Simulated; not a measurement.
The crystal is MoS2/WS2 (heterobilayer).

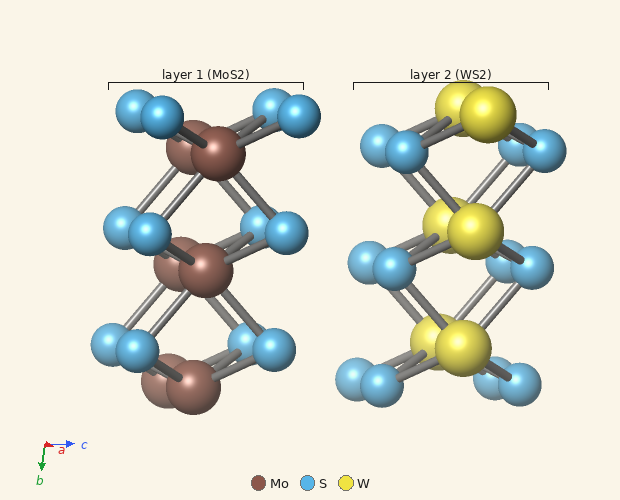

The structure (molybdenum brown, sulfur blue, tungsten yellow). 2×3×1 cells are drawn.

The cell holds 6 atoms: 1 Mo, 4 S and 1 W. Its edges and angles: a = 3.116 Å, b = 3.116 Å, c = 41.200 Å, α = 90.0°, β = 90.0°, γ = 120.0°. Regions: layer 1 (MoS2), 3 atoms (1 Mo and 2 S); layer 2 (WS2), 3 atoms (1 W and 2 S). Vacuum lies along c.

```xyz
6
Lattice="3.1162 0.0000 0.0000 -1.5581 2.6987 0.0000 0.0000 0.0000 41.2000" Properties=species:S:1:pos:R:3
Mo    0.0000    1.7991   17.6537
S     1.5581    0.8996   19.2159
S     1.5581    0.8996   16.0908
W     1.5581    0.8996   23.5351
S     0.0000    1.7991   25.1092
S     0.0000    1.7991   21.9614
```

The structure was relaxed with PBEsol-D3(BJ). The runs that relaxed it are not among those shown. Spin-orbit coupling is left out unless a run names it. PAW set soft_2, made with PBE.

Gaps computed with an electronic-structure code without a self-energy: PBEsol 1.08 eV and HSE06 1.68 eV.

Estimate the G0W0@PBEsol gap with 9×9×1 mesh, 671 empty bands, screening to 90 eV, default PAW files.

About 1.73 eV: on its mesh the run moves the gap from 1.17 eV by +0.65 eV, and the mesh misses the edges by 0.09 eV. Among the scalar-relativistic levels given, HSE06 is nearest (−0.05 eV). Bands and cutoff are finite, so the gap is not at the basis limit. The miss can reach some tenths of an eV and take either sign; the mesh is an error of its own. The mesh in the plane is coarse for a sheet; gap and any exciton binding can still move on denser ones. The many-body steps are scalar-relativistic: spin-orbit coupling is not in them.

Wall times of the underlying runs (MoWS4, 6 atoms, k-mesh 9×9×1, cutoff 420 eV), all on 1 × NVIDIA H100 80GB HBM3 (shared by up to 6 runs) with 3 threads of AMD EPYC 7R13 (Zen 3), shared host:

| run | level | empty bands | screening cutoff | frequencies | wall time |
| --- | --- | --- | --- | --- | --- |
| SCF and bands | PBEsol | – | – | – | 13 s |
| G0W0 | PBEsol | 671 | 90 eV | contour deformation | 3.4 min |
| SCF and bands | HSE06 | – | – | – | 54 s |

[Paths, hosts, dates, memory and timing lines, banners, echoed tables and standing remarks are left out of the program output.]

[Logs are printed without paths, hosts, clocks, repeated set-up lines and the standing remarks that a program may print on its own settings, such as how far it seeks lower states.]

[Runs of the session that timed out or met a known fault of the program may be left out.]

[Cells called generated may have been cut or substituted from an entry of the Crystallography Open Database or the Materials Project.]

[Hosts, paths, dates, database ids (printed as entryN), source tags and the programs' standing remarks are cut or masked in the printed files.]
